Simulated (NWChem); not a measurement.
## Run report: CO (charge +1), single-point calculation (part 1 of 3)

The run: single-point calculation of CO, charge +1, multiplicity 2. Method and program: MP3/aug-cc-pVTZ, UHF (NWChem 7.3.0).

The run did not end well. The geometry is that of the parent species in another charge or spin state. The geometry comes from this level: PBE0-D4/def2-TZVP.

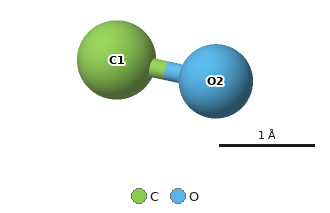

Fig. 1: The input geometry (ball-and-stick view, seen at a tilt; atoms are numbered from 1 in the order of the input). Bond lengths as drawn: C–O 1.12 Å.

Input
```
start co
memory stack 880 mb heap 220 mb global 1100 mb
charge 1
geometry units angstrom noautosym nocenter noautoz
   C     0.479900   -0.155100    0.247200
   O    -0.479900    0.155100   -0.247200
end
basis spherical bse
   * library aug-cc-pVTZ
end
scf
   doublet
   uhf
   thresh 1e-08
   maxiter 80
end
tce
   scf
   mbpt3
   freeze core 2
   maxiter 60
end
task tce energy
```

Run on 1 thread of Intel Xeon (Granite Rapids), 64 GiB of memory available, shared host.

Launch command:
```bash
nwchem co.nw > co.out
```

The program's output
```
Northwest Computational Chemistry Package (NWChem) 7.3.0
             --------------------------------------------------------

           Job information
           ---------------

    nwchem branch   = 7.3.0
    use scalapack   = T
    input           = co.nw
    prefix          = co.
    data base       = ./co.db
    status          = startup
    nproc           =        1

           Memory information
           ------------------

    heap     =     28835840 doubles =      220.0 Mbytes
    stack    =    115343357 doubles =      880.0 Mbytes
    global   =    144179200 doubles =     1100.0 Mbytes (distinct from heap & stack)
    total    =    288358397 doubles =     2200.0 Mbytes
    verify   = yes
    hardfail = no

           Directory information
           ---------------------

  0 permanent = .
  0 scratch   = .

                                NWChem Input Module
                                -------------------

 Scaling coordinates for geometry "geometry" by  1.889725989
 (inverse scale =  0.529177249)

                             Geometry "geometry" -> ""
                             -------------------------

 Output coordinates in angstroms (scale by  1.889725989 to convert to a.u.)

  No.       Tag          Charge          X              Y              Z
 ---- ---------------- ---------- -------------- -------------- --------------
    1 C                    6.0000     0.47990000    -0.15510000     0.24720000
    2 O                    8.0000    -0.47990000     0.15510000    -0.24720000

      Atomic Mass
      -----------

      C                 12.000000
      O                 15.994910

 Effective nuclear repulsion energy (a.u.)      22.6117849311

            Nuclear Dipole moment (a.u.)
            ----------------------------
        X                 Y               Z
 ---------------- ---------------- ----------------
    -1.8137590038     0.5861930017    -0.9342805288

            XYZ format geometry
            -------------------
     2
 geometry
 C                     0.47990000    -0.15510000     0.24720000
 O                    -0.47990000     0.15510000    -0.24720000

 ==============================================================================
                                internuclear distances
 ------------------------------------------------------------------------------
       center one      |      center two      | atomic units |  angstroms
 ------------------------------------------------------------------------------
    2 O                |   1 C                |     2.12279  |     1.12333
 ------------------------------------------------------------------------------
                         number of included internuclear distances:          1
 ==============================================================================

 Summary of "ao basis" -> "" (spherical)
 ------------------------------------------------------------------------------
       Tag                 Description            Shells   Functions and Types
 ---------------- ------------------------------  ------  ---------------------
 *                        aug-cc-pVTZ                 on all atoms

                      Basis "ao basis" -> "ao basis" (spherical)
                      -----
  [basis functions not shown]

 Summary of "ao basis" -> "ao basis" (spherical)
 ------------------------------------------------------------------------------
       Tag                 Description            Shells   Functions and Types
 ---------------- ------------------------------  ------  ---------------------
 C                        aug-cc-pVTZ               14       46   5s4p3d2f
 O                        aug-cc-pVTZ               14       46   5s4p3d2f

                                 NWChem SCF Module
                                 -----------------

  ao basis        = "ao basis"
  functions       =    92
  atoms           =     2
  alpha electrons =     7
  beta  electrons =     6
  charge          =   1.00
  wavefunction    = UHF
  input vectors   = atomic
  output vectors  = ./co.movecs
  use symmetry    = F
  symmetry adapt  = F

 Summary of "ao basis" -> "ao basis" (spherical)
 ------------------------------------------------------------------------------
       Tag                 Description            Shells   Functions and Types
 ---------------- ------------------------------  ------  ---------------------
 C                        aug-cc-pVTZ               14       46   5s4p3d2f
 O                        aug-cc-pVTZ               14       46   5s4p3d2f

 Forming initial guess at       0.0s

      Superposition of Atomic Density Guess
      -------------------------------------

 Sum of atomic energies:        -112.45192240

 Renormalizing density from      14.00 to     13

      Non-variational initial energy
      ------------------------------

 Total energy =    -107.349987
 1-e energy   =    -183.693648
 2-e energy   =      53.731876
 HOMO         =      -0.865701
 LUMO         =      -0.451985

 Starting SCF solution at       0.2s

 ----------------------------------------------
         Quadratically convergent UHF

 Convergence threshold     :          1.000E-08
 Maximum no. of iterations :           80
 Integral*density screening:          1.000E-10
 ----------------------------------------------

              iter       energy          gnorm     gmax       time
             ----- ------------------- --------- --------- --------
                 1     -111.9541230075  1.99D+00  4.38D-01      0.7
                 2     -112.2620623297  4.52D-01  1.10D-01      2.3
                 3     -112.2873837554  2.23D-01  7.25D-02      3.3
                 4     -112.3007883039  1.04D-01  1.88D-02      7.3
                 5     -112.3017264453  8.34D-03  3.04D-03      9.2
                 6     -112.3018531579  6.03D-04  1.95D-04     12.6
                 7     -112.3018535755  1.84D-06  6.29D-07     17.0
                 8     -112.3018535755  4.55D-10  2.08D-10     21.4

       Final UHF  results
       ------------------

         Total SCF energy =   -112.301853575477
      One electron energy =   -192.608285347800
      Two electron energy =     57.694646841269
 Nuclear repulsion energy =     22.611784931054

                       Sz =      0.5000
                 Sz(Sz+1) =      0.7500
                      S^2 =      0.9911

        Time for solution =     21.2s

          Final alpha eigenvalues
          -----------------------

              1
    1  -21.0747
    2  -11.8620
    3   -1.8942
    4   -1.2069
    5   -1.0784
    6   -0.9919
    7   -0.9919
    8   -0.2449
    9   -0.2449
   10   -0.1192
   11   -0.0887
   12   -0.0819
   13   -0.0819
   14   -0.0008
   15    0.0253
   16    0.0253
   17    0.0543

          Final beta eigenvalues
          ----------------------

              1
    1  -21.1028
    2  -11.8013
    3   -1.9303
    4   -1.1651
    5   -1.0598
    6   -1.0598
    7   -0.4054
    8   -0.1773
    9   -0.1773
   10   -0.0980
   11   -0.0833
   12   -0.0668
   13   -0.0668
   14    0.0068
   15    0.0199
   16    0.0199
   17    0.0632

                    UHF Final Alpha Molecular Orbital Analysis
                    ------------------------------------------

 Vector    2  Occ=1.000000D+00  E=-1.186204D+01
              MO Center=  4.8D-01, -1.6D-01,  2.5D-01, r^2= 2.7D-02
   Bfn.  Coefficient  Atom+Function         Bfn.  Coefficient  Atom+Function
  ----- ------------  ---------------      ----- ------------  ---------------
     1      0.979585  1 C  s

 Vector    3  Occ=1.000000D+00  E=-1.894210D+00
              MO Center= -1.6D-01,  5.2D-02, -8.3D-02, r^2= 4.2D-01
   Bfn.  Coefficient  Atom+Function         Bfn.  Coefficient  Atom+Function
  ----- ------------  ---------------      ----- ------------  ---------------
    49      0.450263  2 O  s                  3      0.296737  1 C  s
    50      0.162846  2 O  s

 Vector    4  Occ=1.000000D+00  E=-1.206866D+00
              MO Center=  9.3D-02, -3.0D-02,  4.8D-02, r^2= 1.2D+00
   Bfn.  Coefficient  Atom+Function         Bfn.  Coefficient  Atom+Function
  ----- ------------  ---------------      ----- ------------  ---------------
     3      0.500810  1 C  s                 49     -0.299716  2 O  s
    50     -0.245630  2 O  s                 55      0.178678  2 O  px
     4      0.163223  1 C  s

 Vector    5  Occ=1.000000D+00  E=-1.078372D+00
              MO Center=  8.3D-02, -2.7D-02,  4.3D-02, r^2= 1.2D+00
   Bfn.  Coefficient  Atom+Function         Bfn.  Coefficient  Atom+Function
  ----- ------------  ---------------      ----- ------------  ---------------
     9      0.313105  1 C  px                55     -0.268296  2 O  px
     6      0.245167  1 C  px                50      0.243716  2 O  s
    52     -0.227285  2 O  px                 3      0.197001  1 C  s
    11      0.161283  1 C  pz

 Vector    6  Occ=1.000000D+00  E=-9.918567D-01
              MO Center= -2.1D-02,  6.9D-03, -1.1D-02, r^2= 8.6D-01
   Bfn.  Coefficient  Atom+Function         Bfn.  Coefficient  Atom+Function
  ----- ------------  ---------------      ----- ------------  ---------------
    10      0.293867  1 C  py                56      0.271888  2 O  py
     7      0.221965  1 C  py                53      0.211564  2 O  py
    59      0.155772  2 O  py

 Vector    7  Occ=1.000000D+00  E=-9.918567D-01
              MO Center= -2.1D-02,  6.9D-03, -1.1D-02, r^2= 8.6D-01
   Bfn.  Coefficient  Atom+Function         Bfn.  Coefficient  Atom+Function
  ----- ------------  ---------------      ----- ------------  ---------------
    11      0.291222  1 C  pz                57      0.269441  2 O  pz
     8      0.219968  1 C  pz                54      0.209661  2 O  pz
    60      0.154371  2 O  pz

 Vector    8  Occ=0.000000D+00  E=-2.448889D-01
              MO Center=  1.9D-01, -6.1D-02,  9.8D-02, r^2= 1.7D+00
   Bfn.  Coefficient  Atom+Function         Bfn.  Coefficient  Atom+Function
  ----- ------------  ---------------      ----- ------------  ---------------
    10      0.336658  1 C  py                13      0.336659  1 C  py
    59     -0.279631  2 O  py                56     -0.277499  2 O  py
     7      0.217231  1 C  py                53     -0.212770  2 O  py
     9      0.171291  1 C  px                12      0.171292  1 C  px

 Vector    9  Occ=0.000000D+00  E=-2.448889D-01
              MO Center=  1.9D-01, -6.1D-02,  9.8D-02, r^2= 1.7D+00
   Bfn.  Coefficient  Atom+Function         Bfn.  Coefficient  Atom+Function
  ----- ------------  ---------------      ----- ------------  ---------------
    11      0.334949  1 C  pz                14      0.334951  1 C  pz
    60     -0.278212  2 O  pz                57     -0.276090  2 O  pz
     8      0.216128  1 C  pz                54     -0.211691  2 O  pz
    10      0.179035  1 C  py                13      0.179036  1 C  py

 Vector   10  Occ=0.000000D+00  E=-1.192009D-01
              MO Center=  6.9D-01, -2.2D-01,  3.6D-01, r^2= 8.4D+00
   Bfn.  Coefficient  Atom+Function         Bfn.  Coefficient  Atom+Function
  ----- ------------  ---------------      ----- ------------  ---------------
     5      2.510510  1 C  s                 51     -1.939269  2 O  s
     4      0.642027  1 C  s                 12     -0.611229  1 C  px
    50     -0.608272  2 O  s                 61     -0.379208  2 O  px
    14     -0.314848  1 C  pz                13      0.197544  1 C  py
    63     -0.195333  2 O  pz                58     -0.188631  2 O  px

 Vector   11  Occ=0.000000D+00  E=-8.872796D-02
              MO Center=  7.3D-01, -2.4D-01,  3.8D-01, r^2= 1.1D+01
   Bfn.  Coefficient  Atom+Function         Bfn.  Coefficient  Atom+Function
  ----- ------------  ---------------      ----- ------------  ---------------
    51      1.256093  2 O  s                 15      1.170313  1 C  px
     5     -0.813895  1 C  s                 17      0.602837  1 C  pz
     4     -0.582399  1 C  s                 50      0.392223  2 O  s
    16     -0.378236  1 C  py                12      0.345905  1 C  px
    14      0.178178  1 C  pz

 Vector   12  Occ=0.000000D+00  E=-8.185780D-02
              MO Center=  5.7D-01, -1.8D-01,  2.9D-01, r^2= 1.1D+01
   Bfn.  Coefficient  Atom+Function         Bfn.  Coefficient  Atom+Function
  ----- ------------  ---------------      ----- ------------  ---------------
    16      0.999975  1 C  py                15      0.552318  1 C  px
    17     -0.444828  1 C  pz                62     -0.159675  2 O  py

 Vector   13  Occ=0.000000D+00  E=-8.185780D-02
              MO Center=  5.7D-01, -1.8D-01,  2.9D-01, r^2= 1.1D+01
   Bfn.  Coefficient  Atom+Function         Bfn.  Coefficient  Atom+Function
  ----- ------------  ---------------      ----- ------------  ---------------
    17      1.006921  1 C  pz                16      0.623157  1 C  py
    15     -0.317273  1 C  px                63     -0.160784  2 O  pz
```

The NWChem run behind this (2 atoms in its input) lasted 23 s of wall time on one thread of Intel Xeon 6975P-C (Granite Rapids). The machine was shared with other jobs.
